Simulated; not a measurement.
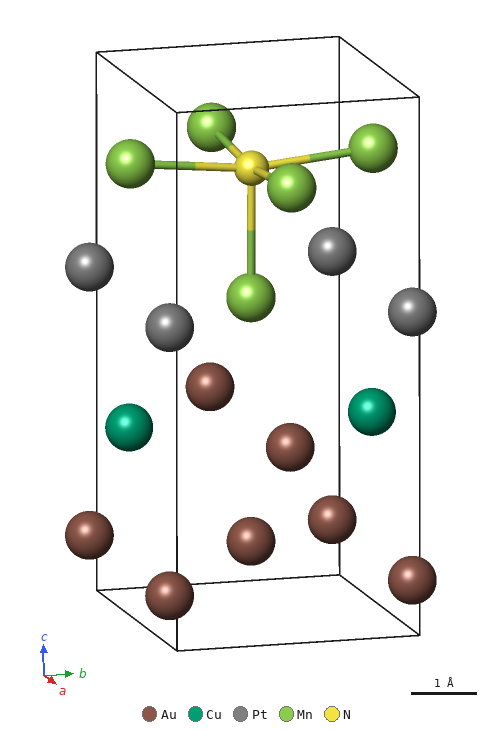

The crystal in a ball-and-stick representation, seen slightly off an axis. The edges of the simulation cell are marked.

```
CELL_PARAMETERS angstrom
3.97119 0.01735 -0.00511
0.01735 3.94458 -0.02928
-0.01103 -0.06323 8.59735
ATOMIC_POSITIONS crystal
Au 0.54927 0.45395 0.13995
Au 0.04949 0.95329 0.10941
Au 0.04983 0.45056 0.37082
Cu 0.54986 0.95226 0.36599
Pt 0.04991 0.95438 0.60769
Mn 0.55034 0.45424 0.59277
Mn 0.05060 0.45722 0.85274
Mn 0.55052 0.95779 0.85564
N 0.55047 0.45715 0.83315
```

Level of theory and settings: DFT, PAW plane waves, r2SCAN+U, cutoff 500 eV, a 5×5×2 sampling of the Brillouin zone, Fermi-Dirac smearing of 0.092 eV, U_eff = 4.48 eV on Cu d, U_eff = 2.71 eV on Mn d, collinear spins.

Question: Where do the moments sit, and how are they aligned?

Answer: In the lowest state found: ferrimagnetic (within this cell). Site moments: 2 Mn +3.7 to +3.9 μB and 1 Mn −3.7 μB. The net spin moment of the whole cell is 4.4 μB, including what lies between the atoms and on sites without an arrow.

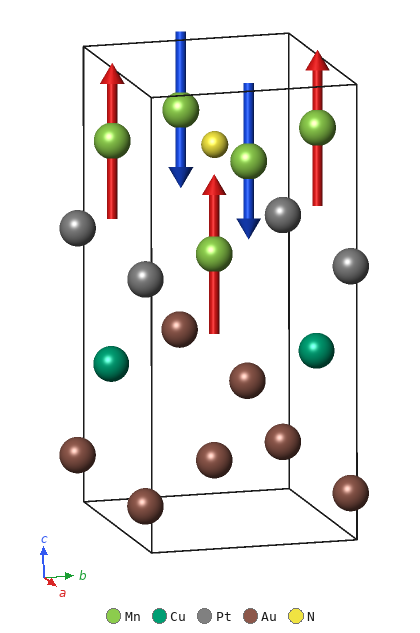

Arrows are the site magnetic moments above 0.25 μB (those induced on non-metal atoms are left out); longer means larger, and red and blue are up and down (without spin-orbit coupling the axis itself is arbitrary).

Origin of the cell: a stack of two materials, with the atoms shaken. The atoms were relaxed in a fixed cell with DFT, PAW plane waves, r2SCAN+U.

Time and hardware: the run behind this (9 atoms in its input) took 13 min of wall time on 2 threads of Arm Neoverse V2. Command: `dft run input.yaml --threads 2 --pin off --max-ram 4096MiB --backend cpu --events-out ev --progress --plain --runs-dir out`. The host was shared with other jobs. The program was a development build.
